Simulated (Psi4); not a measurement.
# wB97M-V/def2-SVP (core potential) run of HgF2 (SMILES [F][Hg][F])

What is the vertical singlet–triplet gap of HgF2 at wB97M-V/def2-SVP (core potential)? 

Program for the calculation: Psi4 1.11.

3 further runs of the same task are left out: 3 that didn't finish.

### 1 The molecule

HgF2 has 3 atoms, charge 0, and is taken as a singlet. As SMILES, `[F][Hg][F]`. The shape comes from GFN2-xTB, which is rough for such elements, and wasn't checked as a minimum.

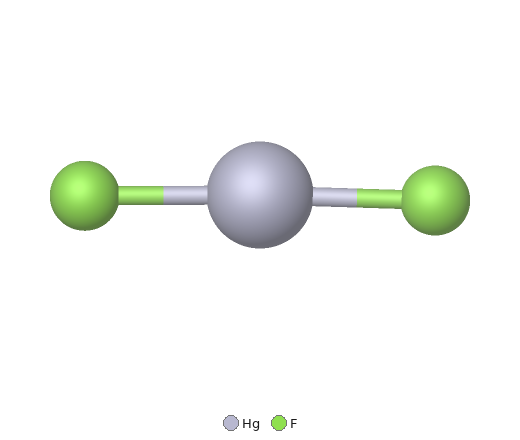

The structure, seen from a chosen angle (mercury light grey, fluorine green).

### 2 A single-point energy at wB97M-V/def2-SVP (core potential)

Contents of job.py:

```python
import psi4

psi4.set_memory('1600 MB')
psi4.set_num_threads(1)
psi4.set_output_file('run.log', False)

m = psi4.geometry("""
0 1
Hg    -0.022860    -0.013130    -0.000670
F     -0.006300    -0.015450     1.845330
F      0.029160     0.028590    -1.844660
symmetry c1
no_reorient
no_com
""")

options = {'basis': 'def2-SVP', 'puream': True, 'e_convergence': 1e-09, 'd_convergence': 1e-08, 'scf_type': 'pk', 'dft_radial_points': 99, 'dft_spherical_points': 590}
psi4.set_options(options)

e_tot, wfn = psi4.energy("wb97m-v", molecule=m, return_wfn=True)
print(f'total energy {e_tot:.8f} hartree = {e_tot * 27.211386:.5f} eV')
```

On the command line:

```sh
$ python job.py
```

run.log:

```text
[...]
    !!!  WARNING: ECP capability is in beta. Please check occupations closely.  !!!
[...]
  Running in c1 symmetry.
[...]
  Nuclear repulsion =  114.833294417889121
[...]
  Multiplicity = 1
[...]
  Nalpha       = 19
  Nbeta        = 19
[...]
    Number of basis functions: 60
[...]
   @RKS iter   1:  -352.64135659290497   -1.04945e+00   1.10790e-02 ADIIS/DIIS
[...]
   @RKS iter  12:  -352.84362291816825   -1.36424e-12   4.33131e-09 DIIS
[...]
    Orbital Energies [Eh]
    ---------------------
    Doubly Occupied:
       1A    -24.868270     2A    -24.868075     3A     -4.668819
       4A     -2.811026     5A     -2.795535     6A     -2.795530
       7A     -1.252564     8A     -1.229177     9A     -0.680148
      10A     -0.651919    11A     -0.651874    12A     -0.608969
      13A     -0.608968    14A     -0.506554    15A     -0.501545
      16A     -0.501321    17A     -0.487939    18A     -0.448557
      19A     -0.448474
[...]
  @RKS Final Energy:  -352.84362291816825
   => Energetics <=
    Nuclear Repulsion Energy =            114.8332944178891211
    One-Electron Energy =                -777.4095668402287629
    Two-Electron Energy =                 334.4126075890972629
    DFT Exchange-Correlation Energy =     -24.8309990169891961
    Empirical Dispersion Energy =           0.0000000000000000
    VV10 Nonlocal Energy =                  0.1510409320633673
    Total Energy =                       -352.8436229181682506
[...]
 Multipole Moments:
 ------------------------------------------------------------------------------------
     Multipole            Electronic (a.u.)      Nuclear  (a.u.)        Total (a.u.)
 ------------------------------------------------------------------------------------
 L = 1.  Multiply by 2.5417464519 to convert [e a0] to [Debye]
 Dipole X            :          0.4316917           -0.4751905           -0.0434989
 Dipole Y            :          0.2477786           -0.2727631           -0.0249844
 Dipole Z            :          0.0116893           -0.0139273           -0.0022379
 Magnitude           :                                                    0.0502134
[...]
```

Standard output:

```text
total energy -352.84362292 hartree = -9601.36402 eV
```

Wall time 30 s (1 thread of Intel Xeon Platinum 8223CL at 3.00GHz (Skylake/Cascade Lake), shared host); peak memory 0.84 GiB.

### 3 The triplet at the same level

Contents of input.inp:

```
memory 1600 MB

molecule {
  0 3
  Hg    -0.022860    -0.013130    -0.000670
  F     -0.006300    -0.015450     1.845330
  F      0.029160     0.028590    -1.844660
  units angstrom
  symmetry c1
}

set {
  basis def2-SVP
  reference uks
  puream true
  e_convergence 1e-09
  d_convergence 1e-08
  scf_type pk
  dft_radial_points 99
  dft_spherical_points 590
  maxiter 200
}

E = energy("wb97m-v")
print_variables()
```

On the command line:

```sh
$ psi4 input.inp input.out -n 1
```

input.out:

```text
[...]
    !!!  WARNING: ECP capability is in beta. Please check occupations closely.  !!!
[...]
  Running in c1 symmetry.
[...]
  Nuclear repulsion =  114.833294417889121
[...]
  Multiplicity = 3
[...]
  Nalpha       = 20
  Nbeta        = 18
[...]
    Number of basis functions: 60
[...]
   @UKS iter   1:  -352.42658373506987   -8.34434e-01   1.04642e-02 DIIS/ADIIS
[...]
   @UKS iter  46:  -352.57864554513628   -1.19371e-12   8.82887e-09 DIIS
[...]
   @S^2 Observed:                2.002907144E+00
[...]
    Orbital Energies [Eh]
    ---------------------
    Alpha Occupied:
       1A    -24.861136     2A    -24.860074     3A     -4.717944
       4A     -2.860052     5A     -2.846676     6A     -2.846547
       7A     -1.262623     8A     -1.239412     9A     -0.725332
      10A     -0.686646    11A     -0.686507    12A     -0.663817
      13A     -0.663817    14A     -0.546132    15A     -0.534611
      16A     -0.506570    17A     -0.506097    18A     -0.459116
      19A     -0.458887    20A     -0.229056
    Alpha Virtual:
      21A      0.034468    22A      0.034669    23A      0.151880
      24A      0.204738    25A      0.496812    26A      0.496814
[...]
  @UKS Final Energy:  -352.57864554513628
   => Energetics <=
    Nuclear Repulsion Energy =            114.8332944178891211
    One-Electron Energy =                -776.5449455137288624
    Two-Electron Energy =                 333.8048192992793588
    DFT Exchange-Correlation Energy =     -24.8226515534035101
    Empirical Dispersion Energy =           0.0000000000000000
    VV10 Nonlocal Energy =                  0.1508378048276185
    Total Energy =                       -352.5786455451362826
[...]
 Multipole Moments:
 ------------------------------------------------------------------------------------
     Multipole            Electronic (a.u.)      Nuclear  (a.u.)        Total (a.u.)
 ------------------------------------------------------------------------------------
 L = 1.  Multiply by 2.5417464519 to convert [e a0] to [Debye]
 Dipole X            :          0.8357307           -0.8955069           -0.0597762
 Dipole Y            :         -0.0159324            0.0227582            0.0068258
 Dipole Z            :          0.0000007           -0.0000000            0.0000007
 Magnitude           :                                                    0.0601647
[...]
```

It took 1.8 min on 1 thread of Intel Xeon Platinum 8223CL at 3.00GHz (Skylake/Cascade Lake), shared host; peak memory 0.84 GiB.

### 4 Results

Level: wB97M-V/def2-SVP (core potential).

```
                                        quantity          value
                           singlet: total energy  -352.84362 Eh
                          singlet: dipole moment         0.13 D
                            singlet: HOMO energy      -12.20 eV
                            singlet: LUMO energy        0.66 eV
                          singlet: HOMO–LUMO gap       12.87 eV
                           triplet: total energy  -352.57865 Eh
                          triplet: dipole moment         0.15 D
     triplet: HOMO energy (highest over α and β)       -6.23 eV
                                   triplet: ⟨S²⟩          2.003
vertical energy of the triplet above the singlet       7.210 eV
```

What this shows: At this shape the triplet lies 7.21 eV (696 kJ/mol) above the singlet.
